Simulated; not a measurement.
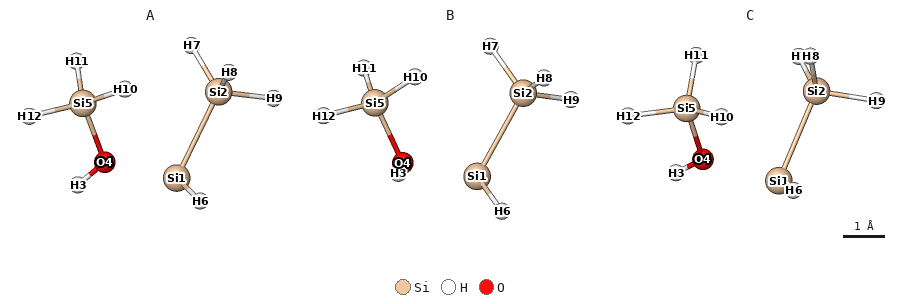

3 geometries from one relaxation of Si$_{3}$H$_{8}$O (started from a transition state, displaced along its imaginary mode), in shuffled order. A ball-and-stick model, seen at a tilt.

Level of theory: RKS PBE0-D4/def2-TZVP. Set-up: force threshold 0.005 eV/Å; at most 200 steps.

**Order the frames from highest to lowest energy.**

B, A, C. They are steps 0, 8, 28, at +0.939 eV, +0.064 eV relative to the last. The largest moves after the best rigid fit, 1.08 Å, are those of H10 and H11. By element the largest moves are H 1.08 Å, O 0.35 Å, Si 0.35 Å. Among the contacts that change: Si1–H3 1.946 → 2.530 Å, Si1–Si5 3.473 → 3.319 Å, H3–O4 0.852 → 0.960 Å, Si1–O4 2.099 → 2.019 Å. Bond angles that change, for instance: Si2–Si1–H6 101.3° → 92.0°, O4–Si5–H12 108.9° → 105.5°, O4–Si5–H10 108.3° → 105.8°. Among other motions, groups turn about O4–Si5 by about 65°. After 25 accepted moves (28 points after the start) the energy has fallen by 0.939 eV. Largest force component: 7.7 eV/Å at the start, 0.0045 eV/Å at the end. The line search rejected the trial steps at points 5, 12, 17 of the run, counted from 0.

Time and hardware: the PBE0-D4/def2-TZVP run behind this (12 atoms in its input) needed 90 s on 4 threads of Arm Neoverse V2. Command: `dft run in.yaml --threads 4 --pin off --events-out ev --progress --plain --max-ram 9574MiB`. The host was shared, and the program was a development build.
